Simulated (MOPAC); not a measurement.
## Geometry relaxation of Si2H6O2 (charge +1) (part 1 of 3)

- system: Si2H6O2, charge +1, multiplicity 2
- method: PM6-DH2X, unrestricted, dispersion DH2X (MOPAC 23.2.5)

The geometry was optimised with PM6-DH2X.

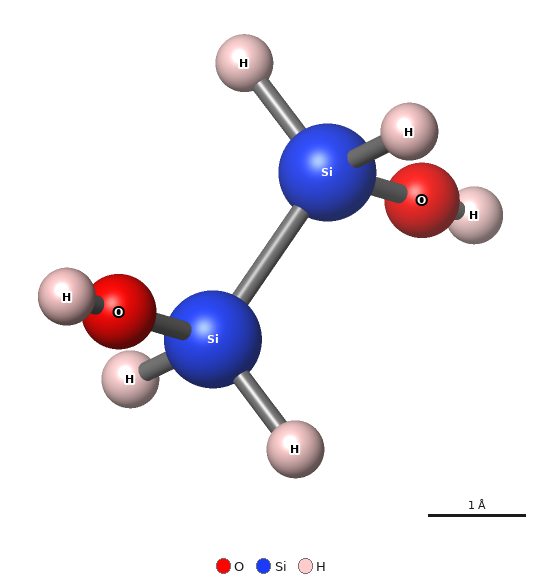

Fig. 1: The structure as given in the input (ball-and-stick view, seen at a tilt).

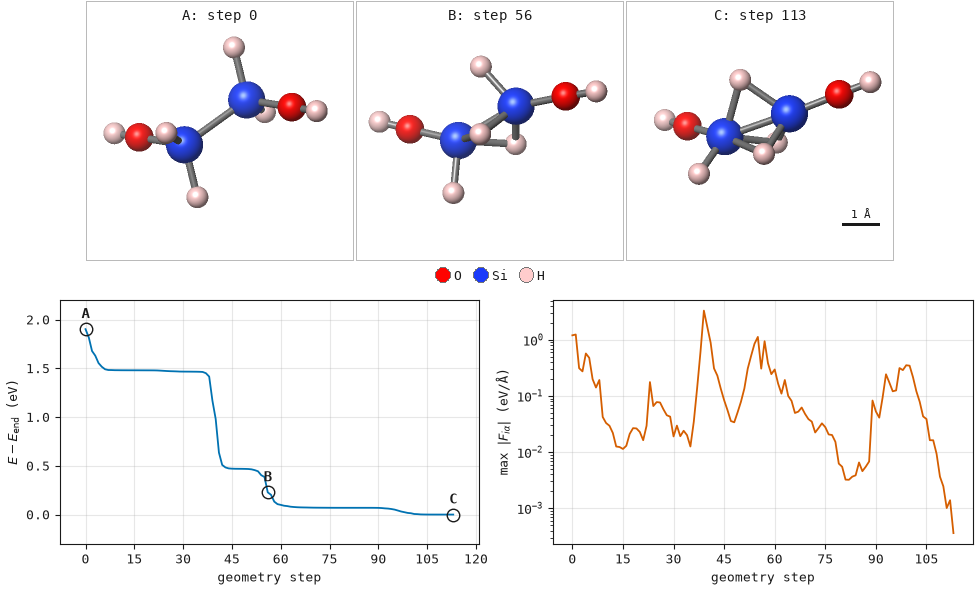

Fig. 2: Frames of the relaxation (ball-and-stick view, seen at a tilt) above the curves, on which the letters mark them (steps are counted from 0).

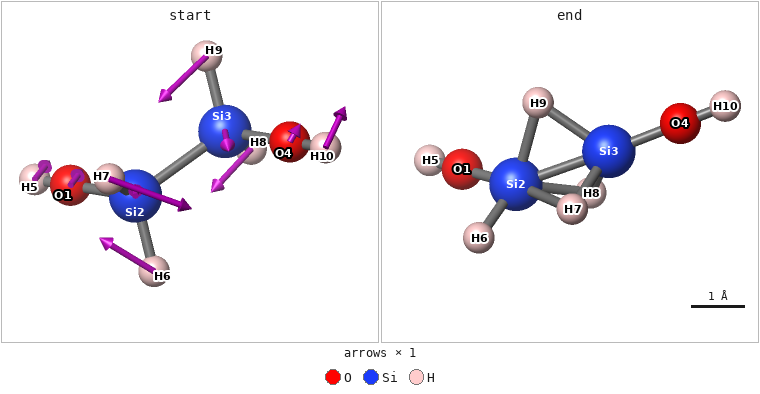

Fig. 3: Before (left) and after (right) the relaxation, at one scale (ball-and-stick view, seen at a tilt). The pink arrows give the displacements, at true length. The energy falls by 1.903 eV in 113 geometry steps. Largest force component: 1.2 eV/Å at the start, 0.00036 eV/Å at the end. H7 moves most after the best rigid fit: 1.71 Å. By element the largest moves are H 1.71 Å, Si 0.76 Å, O 0.62 Å. Distances before and after: Si3–H7 3.030 → 1.567 Å, Si2–H8 3.026 → 1.680 Å, Si2–H7 1.476 → 1.820 Å, Si2–Si3 2.165 → 1.947 Å. New bonds form: Si2–H8 (3.03 → 1.68 Å), Si2–H9 (3.03 → 1.68 Å), Si3–H7 (3.03 → 1.57 Å). Among the angles that change: O1–Si2–H7 106.9° → 173.7°, Si2–Si3–O4 112.2° → 176.9°, Si3–Si2–H7 111.2° → 49.0°. (Atoms are counted from 1 in the order of the input.)

These pictures come from the run below.

## Input file (mol.mop)
```
CYCLES=300 UHF GNORM=0.05 CHARGE=1 DISP PM6-DH2X AUX(PRECISION=6) THREADS=1
job H6O2Si2

O     -0.888526 +1     1.911445 +1     0.853568 +1
Si     0.108077 +1     0.640412 +1     0.874901 +1
Si    -0.149354 +1    -0.628667 +1    -0.860706 +1
O      0.851339 +1    -1.896527 +1    -0.843463 +1
H     -1.435838 +1     2.610716 +1     0.844578 +1
H     -0.169159 +1    -0.103350 +1     2.119541 +1
H      1.482823 +1     1.172977 +1     0.948339 +1
H     -1.522976 +1    -1.165752 +1    -0.923569 +1
H      0.117435 +1     0.112700 +1    -2.108971 +1
H      1.399750 +1    -2.594969 +1    -0.836986 +1
```

Run as:
```bash
mopac mol.mop
```

## Log
```
MOPAC v23.2.5
PM6-DH2X CALCULATION RESULTS

 *  PM6-DH2X   - CORRECT DISPERSION, HALOGEN AND HYDROGEN BOND TERMS USING PM6-DH2X
 *  UHF        - UNRESTRICTED HARTREE-FOCK CALCULATION
 *
 *
 *
 *                 CHARGE ON SYSTEM = +1
 *
 *
 *
 *  THREADS=1  - MULTI-THREADING NOT USED
 *  CYCLES=    - DO A MAXIMUM OF 300 STEPS
 *  GNORM      - EXIT WHEN GRADIENT NORM DROPS BELOW 0.050
 *  AUX        - OUTPUT AUXILIARY INFORMATION
 *  DISP       - PRINT DISPERSION AND HYDROGEN BOND ENERGIES
CYCLES=300 UHF GNORM=0.05 CHARGE=1 DISP PM6-DH2X AUX(PRECISION=6) THREADS=1
 job H6O2Si2

   ATOM   CHEMICAL          X               Y               Z
  NUMBER   SYMBOL      (ANGSTROMS)     (ANGSTROMS)     (ANGSTROMS)

     1       O         -0.88852600  *   1.91144500  *   0.85356800  *
     2      Si          0.10807700  *   0.64041200  *   0.87490100  *
     3      Si         -0.14935400  *  -0.62866700  *  -0.86070600  *
     4       O          0.85133900  *  -1.89652700  *  -0.84346300  *
     5       H         -1.43583800  *   2.61071600  *   0.84457800  *
     6       H         -0.16915900  *  -0.10335000  *   2.11954100  *
     7       H          1.48282300  *   1.17297700  *   0.94833900  *
     8       H         -1.52297600  *  -1.16575200  *  -0.92356900  *
     9       H          0.11743500  *   0.11270000  *  -2.10897100  *
    10       H          1.39975000  *  -2.59496900  *  -0.83698600  *

          CARTESIAN COORDINATES

    NO.       ATOM           X           Y           Z

     1         O         -0.8885      1.9114      0.8536
     2        Si          0.1081      0.6404      0.8749
     3        Si         -0.1494     -0.6287     -0.8607
     4         O          0.8513     -1.8965     -0.8435
     5         H         -1.4358      2.6107      0.8446
     6         H         -0.1692     -0.1033      2.1195
     7         H          1.4828      1.1730      0.9483
     8         H         -1.5230     -1.1658     -0.9236
     9         H          0.1174      0.1127     -2.1090
    10         H          1.3998     -2.5950     -0.8370

           Empirical Formula: H6 O2 Si2  =    10 atoms

      MOLECULAR POINT GROUP   :   C2h

          UHF CALCULATION, NO. OF ALPHA ELECTRONS =   13
                           NO. OF BETA  ELECTRONS =   12

          Geometry optimization using EF

          *********************************************
          *                                           *
          *                 WARNING                   *
          *                                           *
          *********************************************

          Dispersion parameters missing for Silicon

          *********************************************
          *                                           *
          *              END OF WARNING               *
          *                                           *
          *********************************************

          DIAGONAL MATRIX USED AS START HESSIAN

 CYCLE:     1 TIME:   0.012 TIME LEFT:  2.00D  GRAD.:    73.844 HEAT:  40.14746
 CYCLE:     2 TIME:   0.004 TIME LEFT:  2.00D  GRAD.:    76.997 HEAT:  38.20413
 CYCLE:     3 TIME:   0.008 TIME LEFT:  2.00D  GRAD.:    19.953 HEAT:  34.97720
 CYCLE:     4 TIME:   0.004 TIME LEFT:  2.00D  GRAD.:    15.288 HEAT:  33.87134
 CYCLE:     5 TIME:   0.008 TIME LEFT:  2.00D  GRAD.:    30.073 HEAT:  32.11981
 CYCLE:     6 TIME:   0.004 TIME LEFT:  2.00D  GRAD.:    24.558 HEAT:  31.25086
 CYCLE:     7 TIME:   0.008 TIME LEFT:  2.00D  GRAD.:    12.054 HEAT:  30.65868
 CYCLE:     8 TIME:   0.004 TIME LEFT:  2.00D  GRAD.:     6.242 HEAT:  30.47962
 CYCLE:     9 TIME:   0.004 TIME LEFT:  2.00D  GRAD.:     8.305 HEAT:  30.46869
 CYCLE:    10 TIME:   0.008 TIME LEFT:  2.00D  GRAD.:     2.096 HEAT:  30.43781
[... 94 lines of further cycles ...]
 CYCLE:   105 TIME:   0.008 TIME LEFT:  2.00D  GRAD.:     2.039 HEAT: -3.710939
 CYCLE:   106 TIME:   0.004 TIME LEFT:  2.00D  GRAD.:     1.659 HEAT: -3.722784
 CYCLE:   107 TIME:   0.008 TIME LEFT:  2.00D  GRAD.:     0.936 HEAT: -3.726057
 CYCLE:   108 TIME:   0.004 TIME LEFT:  2.00D  GRAD.:     0.714 HEAT: -3.727275
 CYCLE:   109 TIME:   0.008 TIME LEFT:  2.00D  GRAD.:     0.489 HEAT: -3.728262
 CYCLE:   110 TIME:   0.004 TIME LEFT:  2.00D  GRAD.:     0.188 HEAT: -3.728713
 CYCLE:   111 TIME:   0.004 TIME LEFT:  2.00D  GRAD.:     0.125 HEAT: -3.728784
 CYCLE:   112 TIME:   0.008 TIME LEFT:  2.00D  GRAD.:     0.064 HEAT: -3.728812
 CYCLE:   113 TIME:   0.004 TIME LEFT:  2.00D  GRAD.:     0.063 HEAT: -3.728813
 CYCLE:   114 TIME:   0.008 TIME LEFT:  2.00D  GRAD.:     0.018 HEAT: -3.728824

     GRADIENT =  0.01762 IS LESS THAN CUTOFF =  0.05000

 -------------------------------------------------------------------------------
 CYCLES=300 UHF GNORM=0.05 CHARGE=1 DISP PM6-DH2X AUX(PRECISION=6) THREADS=1
 job H6O2Si2

     GEOMETRY OPTIMISED USING EIGENVECTOR FOLLOWING (EF).
     SCF FIELD WAS ACHIEVED

                              PM6-DH2X CALCULATION

          FINAL HEAT OF FORMATION =         -3.72882 KCAL/MOL =     -15.60140 KJ/MOL

          TOTAL ENERGY            =     -18606.81246 KCAL/MOL = ELECTRONIC ENERGY + CORE-CORE REPULSION
          ENERGY OF ATOMS         =      18603.28464 KCAL/MOL
                              SUM =         -3.52782 KCAL/MOL
          DISPERSION ENERGY       =         -0.20100 KCAL/MOL
                              SUM =         -3.72882 KCAL/MOL = FINAL HEAT OF FORMATION

          TOTAL ENERGY            =       -806.86776 EV
          ELECTRONIC ENERGY       =      -2170.75409 EV
          CORE-CORE REPULSION     =       1363.88634 EV
          COSMO AREA              =        120.78 SQUARE ANGSTROMS
          COSMO VOLUME            =        111.28 CUBIC ANGSTROMS

          GRADIENT NORM           =          0.01762          =       0.00557 PER ATOM
          IONIZATION POTENTIAL    =         11.572717 EV
          ALPHA SOMO LUMO (EV)    =        -11.573 -5.016
          BETA  SOMO LUMO (EV)    =        -15.756 -6.111
          NO. OF ALPHA ELECTRONS  =         13
          NO. OF BETA  ELECTRONS  =         12
          MOLECULAR WEIGHT        =         94.2172         POINT GROUP:  Cs

          MOLECULAR DIMENSIONS (Angstroms)

            Atom       Atom       Distance
            H    10    H     5     6.39339
            H     6    H     5     2.57091
            H     9    H     8     2.40415

          SCF CALCULATIONS        =        119

          WALL-CLOCK TIME         =      0.734 SECONDS
          COMPUTATION TIME        =      0.735 SECONDS

   ATOM   CHEMICAL          X               Y               Z
  NUMBER   SYMBOL      (ANGSTROMS)     (ANGSTROMS)     (ANGSTROMS)

     1       O         -1.18418843  *   1.88157881  *   0.63886568  *
     2      Si         -0.17432067  *   0.71660587  *   0.71977873  *
     3      Si          0.38036496  *  -0.77702337  *  -0.39925004  *
     4       O          0.75524758  *  -1.90491084  *  -1.31722497  *
     5       H         -1.79031780  *   2.58383443  *   0.59537231  *
     6       H          0.41999989  *   0.95618152  *   2.02800017  *
     7       H          1.06667910  *  -0.58518593  *   0.99589465  *
     8       H         -1.11905976  *  -0.58301237  *   0.22916692  *
     9       H          0.56136117  *   0.80309949  *  -0.78808505  *
    10       H          0.98865423  *  -2.60926981  *  -1.89148868  *

                             CARTESIAN COORDINATES

   1    O       -1.184188434     1.881578812     0.638865684
   2   Si       -0.174320675     0.716605873     0.719778733
   3   Si        0.380364963    -0.777023365    -0.399250036
   4    O        0.755247577    -1.904910841    -1.317224975
   5    H       -1.790317798     2.583834433     0.595372311
   6    H        0.419999889     0.956181517     2.028000174
   7    H        1.066679103    -0.585185926     0.995894647
   8    H       -1.119059755    -0.583012372     0.229166918
   9    H        0.561361174     0.803099492    -0.788085048
  10    H        0.988654225    -2.609269810    -1.891488681

           Empirical Formula: H6 O2 Si2  =    10 atoms

      MOLECULAR POINT GROUP   :   Cs

          ALPHA EIGENVALUES
 -35.55488 -34.92222 -28.53523 -25.17259 -22.79908 -19.59340 -19.43927 -19.15367
 -19.07709 -17.34768 -17.24681 -16.27633 -11.57272  -5.01578  -4.63692  -4.51098
  -3.88803  -3.32036  -3.24531  -3.04950  -2.85391  -2.59911  -2.09215  -1.99159
  -1.88312  -0.89251  -0.57692  -0.36980  -0.00876   0.55811   1.91596   2.23408

           BETA EIGENVALUES
 -35.55213 -34.90534 -28.44855 -25.10718 -22.70176 -19.45642 -19.40086 -19.08488
 -19.03281 -17.33964 -17.09150 -15.75564  -6.11130  -4.79840  -4.55337  -4.35518
  -3.85238  -3.19635  -2.87667  -2.87526  -2.79219  -2.40594  -2.01392  -1.91507
  -1.79697  -0.65688  -0.52302  -0.28398   0.05500   0.94809   1.96004   2.23358

              NET ATOMIC CHARGES AND DIPOLE CONTRIBUTIONS

  ATOM NO.   TYPE          CHARGE      No. of ELECS.   s-Pop       p-Pop       d-Pop
    1          O          -0.470219        6.4702     1.56844     4.90177
    2         Si           0.560879        3.4391     1.03293     1.24738     1.15881
    3         Si           0.420366        3.5796     1.12589     1.24470     1.20904
    4          O          -0.409923        6.4099     1.56298     4.84694
    5          H           0.384640        0.6154     0.61536
    6          H           0.008708        0.9913     0.99129
    7          H           0.047032        0.9530     0.95297
    8          H           0.034930        0.9651     0.96507
    9          H           0.034941        0.9651     0.96506
   10          H           0.388645        0.6114     0.61136
 DIPOLE           X         Y         Z       TOTAL
 POINT-CHG.     0.237    -0.213     0.103     0.335
 HYBRID        -0.413    -0.191    -0.942     1.046
 SUM           -0.176    -0.404    -0.839     0.948

          ATOMIC ORBITAL ELECTRON POPULATIONS

     Atom    s        px        py        pz      x^2-y^2     xz        z^2       yz        xy
    1  O   1.56844   1.59860   1.53973   1.76345
    2 Si   1.03293   0.36582   0.37749   0.50408   0.20769   0.26655   0.27432   0.11947   0.29079
    3 Si   1.12589   0.39253   0.39786   0.45431   0.28700   0.19341   0.24614   0.34135   0.14113
    4  O   1.56298   1.71165   1.53402   1.60127
    5  H   0.61536
    6  H   0.99129
    7  H   0.95297
    8  H   0.96507
    9  H   0.96506
   10  H   0.61136

                    (SZ)    =    0.500000
                    (S**2)  =    0.756162

          ATOMIC ORBITAL SPIN POPULATIONS

    Atom   Total    s     px     py     pz   x^2-y^2  xz     z^2    yz     xy
         Atomic
    1  O  0.0102  0.005  0.001  0.003  0.001
    2 Si  0.1713  0.052  0.000  0.018  0.016  0.000  0.051  0.033  0.002 -0.001
    3 Si  0.6929  0.272  0.010  0.040  0.081  0.050  0.013  0.013  0.201  0.014
    4  O  0.0092  0.013 -0.003  0.001 -0.002
    5  H  0.0061  0.006
    6  H  0.1280  0.128
    7  H  0.0042  0.004
    8  H -0.0133 -0.013
    9  H -0.0133 -0.013
   10  H  0.0047  0.005

 *                    *
 * JOB ENDED NORMALLY *
 *                    *

 TOTAL JOB TIME:             0.74 SECONDS

 == MOPAC DONE ==
```

## Trajectory as extended XYZ (Å, eV, eV/Å), 47 of the 114 frames kept, from step=0 to step=113
```
10
Properties=species:S:1:pos:R:3:forces:R:3 step=0 energy=1.74096
O    -0.8885    1.9114    0.8536    0.6305  -1.0980  -0.3072
Si    0.1081    0.6404    0.8749   -0.2644   1.2015   0.9413
Si   -0.1494   -0.6287   -0.8607    0.2597  -1.2060  -0.9379
O     0.8513   -1.8965   -0.8435   -0.6325   1.0969   0.3090
H    -1.4358    2.6107    0.8446   -0.3012   0.4127   0.0250
H    -0.1692   -0.1033    2.1195   -0.2505  -0.3965  -0.4036
H     1.4828    1.1730    0.9483    0.0080  -0.1973  -0.5876
H    -1.5230   -1.1658   -0.9236   -0.0041   0.1995   0.5855
H     0.1174    0.1127   -2.1090    0.2521   0.3992   0.4011
H     1.3998   -2.5950   -0.8370    0.3022  -0.4120  -0.0257
10
Properties=species:S:1:pos:R:3:forces:R:3 step=2 energy=1.51676
O    -0.8821    1.8919    0.8333   -0.0996   0.0422  -0.0012
Si    0.1115    0.6734    0.9463    0.0571  -0.0791  -0.3131
Si   -0.1530   -0.6618   -0.9317   -0.0632   0.0819   0.3047
O     0.8451   -1.8769   -0.8236    0.0986  -0.0424   0.0027
H    -1.4388    2.6219    0.8412   -0.0570   0.0208  -0.0693
H    -0.1832   -0.1442    2.1040   -0.1982  -0.3123  -0.0266
H     1.4837    1.1571    0.8716    0.1111  -0.0784  -0.3074
H    -1.5235   -1.1496   -0.8473   -0.1045   0.0801   0.3069
H     0.1315    0.1538   -2.0941    0.1964   0.3088   0.0347
H     1.4028   -2.6061   -0.8337    0.0592  -0.0215   0.0686
10
Properties=species:S:1:pos:R:3:forces:R:3 step=5 energy=1.35516
O    -0.8884    1.8836    0.8347   -0.0305  -0.0079  -0.1461
Si    0.0866    0.6305    0.8682    0.0300  -0.0877   0.4536
Si   -0.1289   -0.6173   -0.8570    0.0103  -0.0696  -0.3435
O     0.8521   -1.8707   -0.8216   -0.0493   0.1157   0.1251
H    -1.4386    2.6239    0.7838    0.0572  -0.0942   0.0865
H    -0.2530   -0.3062    1.9934    0.1266   0.3122  -0.4784
H     1.4905    1.0682    0.6509   -0.2235  -0.1507  -0.0124
H    -1.5295   -1.0606   -0.6278    0.2208   0.1562  -0.0001
H     0.2013    0.3153   -1.9782   -0.1019  -0.2436   0.3912
H     1.4031   -2.6077   -0.7756   -0.0397   0.0697  -0.0758
10
Properties=species:S:1:pos:R:3:forces:R:3 step=7 energy=1.32172
O    -0.8886    1.8771    0.8233   -0.0331   0.0608  -0.0367
Si    0.0893    0.6336    0.8709   -0.0036  -0.0124  -0.0540
Si   -0.1317   -0.6200   -0.8578    0.0703  -0.1416   0.1131
O     0.8525   -1.8651   -0.8118   -0.0694   0.0808   0.0313
H    -1.4370    2.6155    0.8000   -0.0025  -0.0326   0.0338
H    -0.2545   -0.3080    1.9389    0.0175   0.0049   0.0010
H     1.4805    1.0452    0.6343   -0.0053  -0.0473   0.0101
H    -1.5197   -1.0379   -0.6125    0.0021   0.0521  -0.0168
H     0.2032    0.3180   -1.9259   -0.0043   0.0405  -0.0513
H     1.4014   -2.5987   -0.7914    0.0281  -0.0054  -0.0304
```
